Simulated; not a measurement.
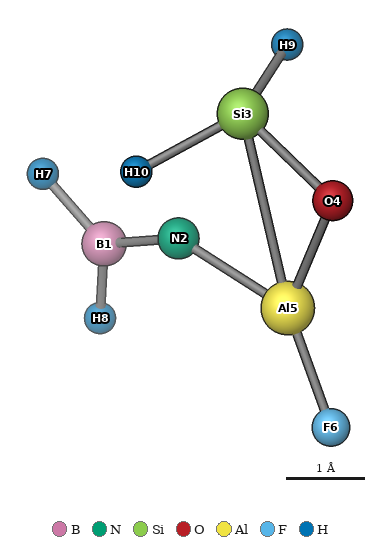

The structure as given in the input (ball-and-stick view, seen at a tilt; atoms are numbered from 1 in the order of the input). Sticks mark near contacts.

**AlBSiNH4OF: molecular dynamics (part 1 of 3)**

AlBSiNH4OF, computed with RHF/def2-SVP.

It belongs to a series of runs on one base structure; here: dynamics from the highest image of the converged band. Figures and captions count atoms from 1; the log counts them from 0 in places.

### Output
```
Engine: dft, x86_64-unknown-linux-gnu
Functional definition: HF
  exchange = exact_x
  correlation = 0
1155 factors; integrals over basis functions are off by at most 4.1e-4 eV
mean field evaluation 1: about -21391.4538 eV, gradient 5.2e1 eV
mean field evaluation 2: about -21391.5426 eV, gradient 5.2e1 eV
mean field evaluation 4: about -21397.1771 eV, gradient 3.8e0 eV
mean field evaluation 8: about -21397.2576 eV, gradient 4.8e-1 eV
mean field -21397.26013955 eV, -786.3348065445 hartree, gradient 2.0e-5 eV, S^2 0.000000; 0 other end points of the search recorded, 0 dependent functions left out
the calculation of the forces begins
reference -21397.26013955 eV, -786.3348065445 hartree; 30, 30 occupied and 82, 82 virtual orbitals, 1155 factors
md step     0: t =     0.00 fs  T =   300.0 K  F+E_penalty+E_count = -21397.26013955 eV  E_kin = 0.310224 eV  conserved = -21396.94991555 eV  (40 SCF iters)
these checks for a lower state are left out or cut short: starts, cluster_reference, orbital_swaps, neighbouring_geometries, increment
1155 factors; integrals over basis functions are off by at most 4.1e-4 eV
mean field evaluation 16: about -21397.1268 eV, gradient 4.2e-3 eV
mean field -21397.25443642 eV, -786.3345969586 hartree, gradient 6.9e-5 eV, S^2 0.000000; 0 other end points of the search recorded, 0 dependent functions left out
the calculation of the forces begins
reference -21397.25443642 eV, -786.3345969586 hartree; 30, 30 occupied and 82, 82 virtual orbitals, 1155 factors
md step     1: t =     0.50 fs  T =   294.5 K  F+E_penalty+E_count = -21397.25443642 eV  E_kin = 0.304567 eV  conserved = -21396.94986967 eV  (39 SCF iters)
[... from here on the SCF iterations and repeated set-up lines of each step are left out, up to the last step ...]
md step     2: t =     1.00 fs  T =   279.0 K  F+E_penalty+E_count = -21397.23818497 eV  E_kin = 0.288508 eV  conserved = -21396.94967673 eV  (39 SCF iters)
md step     3: t =     1.50 fs  T =   256.4 K  F+E_penalty+E_count = -21397.21452593 eV  E_kin = 0.265158 eV  conserved = -21396.94936758 eV  (31 SCF iters)
md step     4: t =     2.00 fs  T =   231.5 K  F+E_penalty+E_count = -21397.18837949 eV  E_kin = 0.239366 eV  conserved = -21396.94901384 eV  (31 SCF iters)
md step     5: t =     2.50 fs  T =   209.5 K  F+E_penalty+E_count = -21397.16531798 eV  E_kin = 0.216609 eV  conserved = -21396.94870935 eV  (31 SCF iters)
md step     6: t =     3.00 fs  T =   194.9 K  F+E_penalty+E_count = -21397.15012355 eV  E_kin = 0.201592 eV  conserved = -21396.94853203 eV  (31 SCF iters)
md step     7: t =     3.50 fs  T =   190.6 K  F+E_penalty+E_count = -21397.14560674 eV  E_kin = 0.197101 eV  conserved = -21396.94850537 eV  (32 SCF iters)
md step     8: t =     4.00 fs  T =   197.0 K  F+E_penalty+E_count = -21397.15224957 eV  E_kin = 0.203663 eV  conserved = -21396.94858652 eV  (31 SCF iters)
md step     9: t =     4.50 fs  T =   212.9 K  F+E_penalty+E_count = -21397.16884737 eV  E_kin = 0.220158 eV  conserved = -21396.94868972 eV  (31 SCF iters)
md step    10: t =     5.00 fs  T =   237.0 K  F+E_penalty+E_count = -21397.19380985 eV  E_kin = 0.245081 eV  conserved = -21396.94872846 eV  (30 SCF iters)
md step    11: t =     5.50 fs  T =   268.7 K  F+E_penalty+E_count = -21397.22650756 eV  E_kin = 0.277859 eV  conserved = -21396.94864828 eV  (39 SCF iters)
md step    12: t =     6.00 fs  T =   309.2 K  F+E_penalty+E_count = -21397.26816036 eV  E_kin = 0.319722 eV  conserved = -21396.94843831 eV  (39 SCF iters)
md step    13: t =     6.50 fs  T =   361.6 K  F+E_penalty+E_count = -21397.32207638 eV  E_kin = 0.373951 eV  conserved = -21396.94812573 eV  (38 SCF iters)
md step    14: t =     7.00 fs  T =   430.9 K  F+E_penalty+E_count = -21397.39331226 eV  E_kin = 0.445549 eV  conserved = -21396.94776371 eV  (39 SCF iters)
md step    15: t =     7.50 fs  T =   522.7 K  F+E_penalty+E_count = -21397.48792503 eV  E_kin = 0.540503 eV  conserved = -21396.94742171 eV  (38 SCF iters)
md step    16: t =     8.00 fs  T =   642.9 K  F+E_penalty+E_count = -21397.61196998 eV  E_kin = 0.664795 eV  conserved = -21396.94717468 eV  (38 SCF iters)
md step    17: t =     8.50 fs  T =   796.2 K  F+E_penalty+E_count = -21397.77039139 eV  E_kin = 0.823303 eV  conserved = -21396.94708876 eV  (38 SCF iters)
md step    18: t =     9.00 fs  T =   985.2 K  F+E_penalty+E_count = -21397.96599834 eV  E_kin = 1.018795 eV  conserved = -21396.94720337 eV  (37 SCF iters)
md step    19: t =     9.50 fs  T =  1210.0 K  F+E_penalty+E_count = -21398.19876095 eV  E_kin = 1.251236 eV  conserved = -21396.94752460 eV  (38 SCF iters)
md step    20: t =    10.00 fs  T =  1467.5 K  F+E_penalty+E_count = -21398.46553124 eV  E_kin = 1.517491 eV  conserved = -21396.94804037 eV  (36 SCF iters)
md step    21: t =    10.50 fs  T =  1751.5 K  F+E_penalty+E_count = -21398.75999380 eV  E_kin = 1.811231 eV  conserved = -21396.94876282 eV  (36 SCF iters)
md step    22: t =    11.00 fs  T =  2052.7 K  F+E_penalty+E_count = -21399.07240291 eV  E_kin = 2.122658 eV  conserved = -21396.94974462 eV  (39 SCF iters)
md step    23: t =    11.50 fs  T =  2357.6 K  F+E_penalty+E_count = -21399.38899156 eV  E_kin = 2.437965 eV  conserved = -21396.95102621 eV  (35 SCF iters)
md step    24: t =    12.00 fs  T =  2649.0 K  F+E_penalty+E_count = -21399.69177223 eV  E_kin = 2.739237 eV  conserved = -21396.95253506 eV  (34 SCF iters)
md step    25: t =    12.50 fs  T =  2906.8 K  F+E_penalty+E_count = -21399.95993648 eV  E_kin = 3.005900 eV  conserved = -21396.95403618 eV  (36 SCF iters)
md step    26: t =    13.00 fs  T =  3112.0 K  F+E_penalty+E_count = -21400.17331438 eV  E_kin = 3.218107 eV  conserved = -21396.95520763 eV  (36 SCF iters)
md step    27: t =    13.50 fs  T =  3250.2 K  F+E_penalty+E_count = -21400.31679176 eV  E_kin = 3.361000 eV  conserved = -21396.95579166 eV  (36 SCF iters)
md step    28: t =    14.00 fs  T =  3315.0 K  F+E_penalty+E_count = -21400.38368759 eV  E_kin = 3.427980 eV  conserved = -21396.95570739 eV  (36 SCF iters)
md step    29: t =    14.50 fs  T =  3308.8 K  F+E_penalty+E_count = -21400.37663738 eV  E_kin = 3.421571 eV  conserved = -21396.95506678 eV  (35 SCF iters)
md step    30: t =    15.00 fs  T =  3241.3 K  F+E_penalty+E_count = -21400.30586669 eV  E_kin = 3.351767 eV  conserved = -21396.95409946 eV  (35 SCF iters)
md step    31: t =    15.50 fs  T =  3126.3 K  F+E_penalty+E_count = -21400.18587796 eV  E_kin = 3.232824 eV  conserved = -21396.95305404 eV  (35 SCF iters)
md step    32: t =    16.00 fs  T =  2978.3 K  F+E_penalty+E_count = -21400.03192338 eV  E_kin = 3.079807 eV  conserved = -21396.95211665 eV  (36 SCF iters)
md step    33: t =    16.50 fs  T =  2810.2 K  F+E_penalty+E_count = -21399.85737831 eV  E_kin = 2.906001 eV  conserved = -21396.95137697 eV  (35 SCF iters)
md step    34: t =    17.00 fs  T =  2632.0 K  F+E_penalty+E_count = -21399.67252626 eV  E_kin = 2.721693 eV  conserved = -21396.95083358 eV  (36 SCF iters)
md step    35: t =    17.50 fs  T =  2450.7 K  F+E_penalty+E_count = -21399.48466307 eV  E_kin = 2.534232 eV  conserved = -21396.95043075 eV  (36 SCF iters)
md step    36: t =    18.00 fs  T =  2271.5 K  F+E_penalty+E_count = -21399.29898762 eV  E_kin = 2.348886 eV  conserved = -21396.95010207 eV  (36 SCF iters)
md step    37: t =    18.50 fs  T =  2098.3 K  F+E_penalty+E_count = -21399.11964269 eV  E_kin = 2.169842 eV  conserved = -21396.94980062 eV  (36 SCF iters)
md step    38: t =    19.00 fs  T =  1935.0 K  F+E_penalty+E_count = -21398.95046027 eV  E_kin = 2.000952 eV  conserved = -21396.94950796 eV  (35 SCF iters)
md step    39: t =    19.50 fs  T =  1785.2 K  F+E_penalty+E_count = -21398.79527070 eV  E_kin = 1.846043 eV  conserved = -21396.94922764 eV  (35 SCF iters)
md step    40: t =    20.00 fs  T =  1652.6 K  F+E_penalty+E_count = -21398.65786527 eV  E_kin = 1.708893 eV  conserved = -21396.94897274 eV  (36 SCF iters)
md step    41: t =    20.50 fs  T =  1540.5 K  F+E_penalty+E_count = -21398.54178968 eV  E_kin = 1.593032 eV  conserved = -21396.94875733 eV  (36 SCF iters)
md step    42: t =    21.00 fs  T =  1452.0 K  F+E_penalty+E_count = -21398.45011350 eV  E_kin = 1.501523 eV  conserved = -21396.94859050 eV  (36 SCF iters)
md step    43: t =    21.50 fs  T =  1389.4 K  F+E_penalty+E_count = -21398.38526225 eV  E_kin = 1.436786 eV  conserved = -21396.94847631 eV  (36 SCF iters)
md step    44: t =    22.00 fs  T =  1354.4 K  F+E_penalty+E_count = -21398.34892962 eV  E_kin = 1.400515 eV  conserved = -21396.94841454 eV  (37 SCF iters)
md step    45: t =    22.50 fs  T =  1347.7 K  F+E_penalty+E_count = -21398.34205440 eV  E_kin = 1.393651 eV  conserved = -21396.94840376 eV  (36 SCF iters)
md step    46: t =    23.00 fs  T =  1369.7 K  F+E_penalty+E_count = -21398.36482255 eV  E_kin = 1.416377 eV  conserved = -21396.94844514 eV  (39 SCF iters)
md step    47: t =    23.50 fs  T =  1419.7 K  F+E_penalty+E_count = -21398.41664518 eV  E_kin = 1.468100 eV  conserved = -21396.94854557 eV  (39 SCF iters)
md step    48: t =    24.00 fs  T =  1496.4 K  F+E_penalty+E_count = -21398.49606623 eV  E_kin = 1.547346 eV  conserved = -21396.94871991 eV  (39 SCF iters)
md step    49: t =    24.50 fs  T =  1597.1 K  F+E_penalty+E_count = -21398.60056547 eV  E_kin = 1.651573 eV  conserved = -21396.94899225 eV  (38 SCF iters)
md step    50: t =    25.00 fs  T =  1718.3 K  F+E_penalty+E_count = -21398.72624280 eV  E_kin = 1.776846 eV  conserved = -21396.94939713 eV  (38 SCF iters)
md step    51: t =    25.50 fs  T =  1854.2 K  F+E_penalty+E_count = -21398.86737908 eV  E_kin = 1.917398 eV  conserved = -21396.94998093 eV  (39 SCF iters)
md step    52: t =    26.00 fs  T =  1997.0 K  F+E_penalty+E_count = -21399.01585090 eV  E_kin = 2.065046 eV  conserved = -21396.95080511 eV  (39 SCF iters)
md step    53: t =    26.50 fs  T =  2135.6 K  F+E_penalty+E_count = -21399.16034362 eV  E_kin = 2.208390 eV  conserved = -21396.95195386 eV  (38 SCF iters)
md step    54: t =    27.00 fs  T =  2254.9 K  F+E_penalty+E_count = -21399.28531618 eV  E_kin = 2.331797 eV  conserved = -21396.95351878 eV  (38 SCF iters)
md step    55: t =    27.50 fs  T =  2334.9 K  F+E_penalty+E_count = -21399.36999797 eV  E_kin = 2.414471 eV  conserved = -21396.95552687 eV  (38 SCF iters)
md step    56: t =    28.00 fs  T =  2350.7 K  F+E_penalty+E_count = -21399.38858376 eV  E_kin = 2.430825 eV  conserved = -21396.95775834 eV  (38 SCF iters)
md step    57: t =    28.50 fs  T =  2277.2 K  F+E_penalty+E_count = -21399.31428190 eV  E_kin = 2.354801 eV  conserved = -21396.95948135 eV  (38 SCF iters)
md step    58: t =    29.00 fs  T =  2099.8 K  F+E_penalty+E_count = -21399.13072578 eV  E_kin = 2.171370 eV  conserved = -21396.95935550 eV  (38 SCF iters)
md step    59: t =    29.50 fs  T =  1832.7 K  F+E_penalty+E_count = -21398.85118562 eV  E_kin = 1.895133 eV  conserved = -21396.95605302 eV  (39 SCF iters)
md step    60: t =    30.00 fs  T =  1533.5 K  F+E_penalty+E_count = -21398.53559510 eV  E_kin = 1.585764 eV  conserved = -21396.94983126 eV  (38 SCF iters)
md step    61: t =    30.50 fs  T =  1295.1 K  F+E_penalty+E_count = -21398.28302180 eV  E_kin = 1.339186 eV  conserved = -21396.94383572 eV  (39 SCF iters)
md step    62: t =    31.00 fs  T =  1200.8 K  F+E_penalty+E_count = -21398.18409601 eV  E_kin = 1.241705 eV  conserved = -21396.94239094 eV  (36 SCF iters)
md step    63: t =    31.50 fs  T =  1270.2 K  F+E_penalty+E_count = -21398.26007453 eV  E_kin = 1.313489 eV  conserved = -21396.94658571 eV  (36 SCF iters)
md step    64: t =    32.00 fs  T =  1445.9 K  F+E_penalty+E_count = -21398.44809683 eV  E_kin = 1.495128 eV  conserved = -21396.95296862 eV  (40 SCF iters)
md step    65: t =    32.50 fs  T =  1636.1 K  F+E_penalty+E_count = -21398.64925765 eV  E_kin = 1.691811 eV  conserved = -21396.95744682 eV  (39 SCF iters)
md step    66: t =    33.00 fs  T =  1769.2 K  F+E_penalty+E_count = -21398.78814272 eV  E_kin = 1.829535 eV  conserved = -21396.95860757 eV  (38 SCF iters)
md step    67: t =    33.50 fs  T =  1817.6 K  F+E_penalty+E_count = -21398.83684501 eV  E_kin = 1.879501 eV  conserved = -21396.95734436 eV  (38 SCF iters)
md step    68: t =    34.00 fs  T =  1788.9 K  F+E_penalty+E_count = -21398.80496186 eV  E_kin = 1.849831 eV  conserved = -21396.95513094 eV  (38 SCF iters)
md step    69: t =    34.50 fs  T =  1707.9 K  F+E_penalty+E_count = -21398.71909902 eV  E_kin = 1.766123 eV  conserved = -21396.95297633 eV  (39 SCF iters)
md step    70: t =    35.00 fs  T =  1601.7 K  F+E_penalty+E_count = -21398.60757078 eV  E_kin = 1.656264 eV  conserved = -21396.95130660 eV  (39 SCF iters)
md step    71: t =    35.50 fs  T =  1492.2 K  F+E_penalty+E_count = -21398.49320267 eV  E_kin = 1.543010 eV  conserved = -21396.95019313 eV  (39 SCF iters)
md step    72: t =    36.00 fs  T =  1394.4 K  F+E_penalty+E_count = -21398.39153226 eV  E_kin = 1.441972 eV  conserved = -21396.94956073 eV  (39 SCF iters)
md step    73: t =    36.50 fs  T =  1317.3 K  F+E_penalty+E_count = -21398.31148809 eV  E_kin = 1.362198 eV  conserved = -21396.94929033 eV  (39 SCF iters)
md step    74: t =    37.00 fs  T =  1264.6 K  F+E_penalty+E_count = -21398.25694884 eV  E_kin = 1.307696 eV  conserved = -21396.94925313 eV  (39 SCF iters)
md step    75: t =    37.50 fs  T =  1237.1 K  F+E_penalty+E_count = -21398.22859096 eV  E_kin = 1.279280 eV  conserved = -21396.94931118 eV  (39 SCF iters)
md step    76: t =    38.00 fs  T =  1234.5 K  F+E_penalty+E_count = -21398.22589687 eV  E_kin = 1.276568 eV  conserved = -21396.94932917 eV  (36 SCF iters)
md step    77: t =    38.50 fs  T =  1257.1 K  F+E_penalty+E_count = -21398.24915381 eV  E_kin = 1.299963 eV  conserved = -21396.94919063 eV  (35 SCF iters)
md step    78: t =    39.00 fs  T =  1307.7 K  F+E_penalty+E_count = -21398.30106517 eV  E_kin = 1.352215 eV  conserved = -21396.94884999 eV  (35 SCF iters)
md step    79: t =    39.50 fs  T =  1391.4 K  F+E_penalty+E_count = -21398.38725126 eV  E_kin = 1.438867 eV  conserved = -21396.94838434 eV  (36 SCF iters)
md step    80: t =    40.00 fs  T =  1515.3 K  F+E_penalty+E_count = -21398.51493881 eV  E_kin = 1.566937 eV  conserved = -21396.94800178 eV  (36 SCF iters)
md step    81: t =    40.50 fs  T =  1684.4 K  F+E_penalty+E_count = -21398.68979563 eV  E_kin = 1.741826 eV  conserved = -21396.94796922 eV  (36 SCF iters)
md step    82: t =    41.00 fs  T =  1898.9 K  F+E_penalty+E_count = -21398.91204407 eV  E_kin = 1.963575 eV  conserved = -21396.94846931 eV  (36 SCF iters)
md step    83: t =    41.50 fs  T =  2151.1 K  F+E_penalty+E_count = -21399.17388395 eV  E_kin = 2.224396 eV  conserved = -21396.94948840 eV  (35 SCF iters)
md step    84: t =    42.00 fs  T =  2426.3 K  F+E_penalty+E_count = -21399.45979474 eV  E_kin = 2.508973 eV  conserved = -21396.95082183 eV  (36 SCF iters)
md step    85: t =    42.50 fs  T =  2705.2 K  F+E_penalty+E_count = -21399.74957094 eV  E_kin = 2.797371 eV  conserved = -21396.95219965 eV  (36 SCF iters)
md step    86: t =    43.00 fs  T =  2967.7 K  F+E_penalty+E_count = -21400.02227964 eV  E_kin = 3.068838 eV  conserved = -21396.95344166 eV  (38 SCF iters)
md step    87: t =    43.50 fs  T =  3195.6 K  F+E_penalty+E_count = -21400.25901982 eV  E_kin = 3.304506 eV  conserved = -21396.95451397 eV  (33 SCF iters)
md step    88: t =    44.00 fs  T =  3373.1 K  F+E_penalty+E_count = -21400.44356598 eV  E_kin = 3.488074 eV  conserved = -21396.95549220 eV  (33 SCF iters)
md step    89: t =    44.50 fs  T =  3486.2 K  F+E_penalty+E_count = -21400.56148648 eV  E_kin = 3.605054 eV  conserved = -21396.95643244 eV  (33 SCF iters)
md step    90: t =    45.00 fs  T =  3522.3 K  F+E_penalty+E_count = -21400.59952915 eV  E_kin = 3.642310 eV  conserved = -21396.95721941 eV  (34 SCF iters)
md step    91: t =    45.50 fs  T =  3471.7 K  F+E_penalty+E_count = -21400.54744500 eV  E_kin = 3.589997 eV  conserved = -21396.95744822 eV  (34 SCF iters)
md step    92: t =    46.00 fs  T =  3333.7 K  F+E_penalty+E_count = -21400.40375853 eV  E_kin = 3.447262 eV  conserved = -21396.95649650 eV  (34 SCF iters)
md step    93: t =    46.50 fs  T =  3123.9 K  F+E_penalty+E_count = -21400.18427010 eV  E_kin = 3.230337 eV  conserved = -21396.95393334 eV  (35 SCF iters)
md step    94: t =    47.00 fs  T =  2879.1 K  F+E_penalty+E_count = -21399.92738286 eV  E_kin = 2.977199 eV  conserved = -21396.95018371 eV  (35 SCF iters)
md step    95: t =    47.50 fs  T =  2650.3 K  F+E_penalty+E_count = -21399.68738535 eV  E_kin = 2.740607 eV  conserved = -21396.94677878 eV  (35 SCF iters)
md step    96: t =    48.00 fs  T =  2482.8 K  F+E_penalty+E_count = -21399.51292459 eV  E_kin = 2.567459 eV  conserved = -21396.94546592 eV  (35 SCF iters)
md step    97: t =    48.50 fs  T =  2394.7 K  F+E_penalty+E_count = -21399.42300814 eV  E_kin = 2.476296 eV  conserved = -21396.94671179 eV  (35 SCF iters)
```

Cost: the run behind this (10 atoms in its input) took 2.6 min of wall time on 2 threads of AMD EPYC 9R45 (Zen 5), with a peak memory of 0.27 GiB. The command was `dft run input.yaml --threads 2 --pin off --max-ram 3072MiB --backend cpu --events-out ev --progress --plain --runs-dir out`. The host was shared, and the program was a development build.
